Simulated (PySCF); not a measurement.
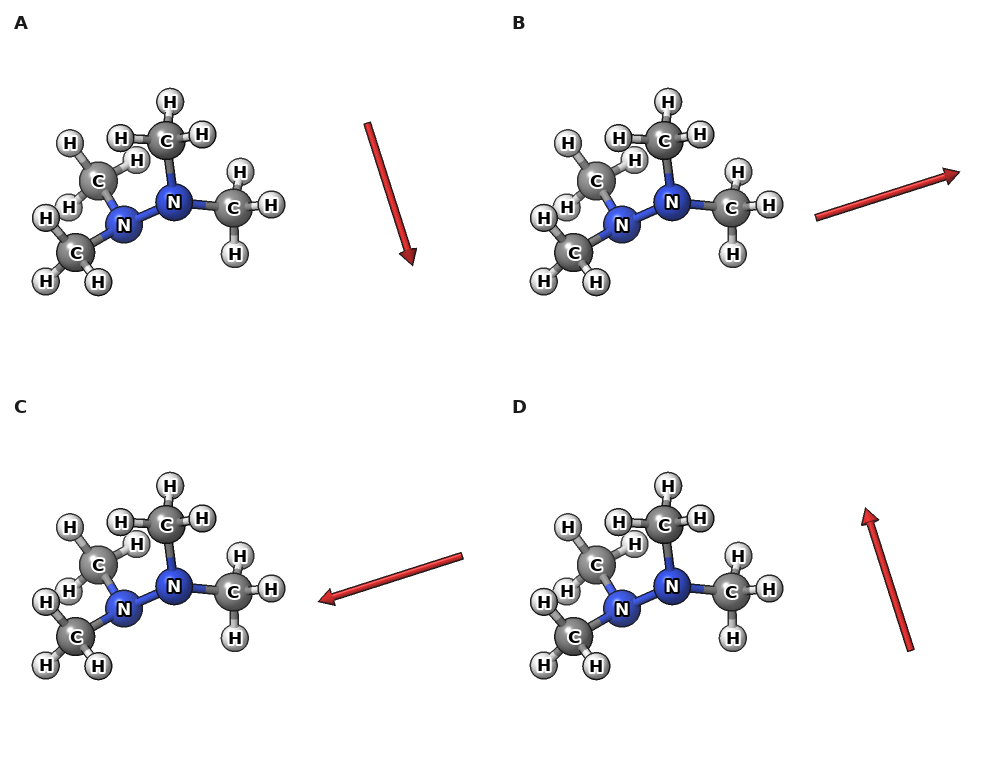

The same molecule four times, each with an arrow. Computed geometry: GFN2-xTB optimisation. No frequency run is at hand to confirm it as a minimum. Level of theory: B3LYP/pcJ-1, gas phase (PySCF 2.14.0).

Which arrow points along the dipole moment, from the negative to the positive end?

D. The dipole moment is 0.95 D.

Timing: the B3LYP/pcJ-1 indirect spin-spin coupling run behind this (18 atoms in its input) took 3 min of wall time on one thread (processor not recorded).
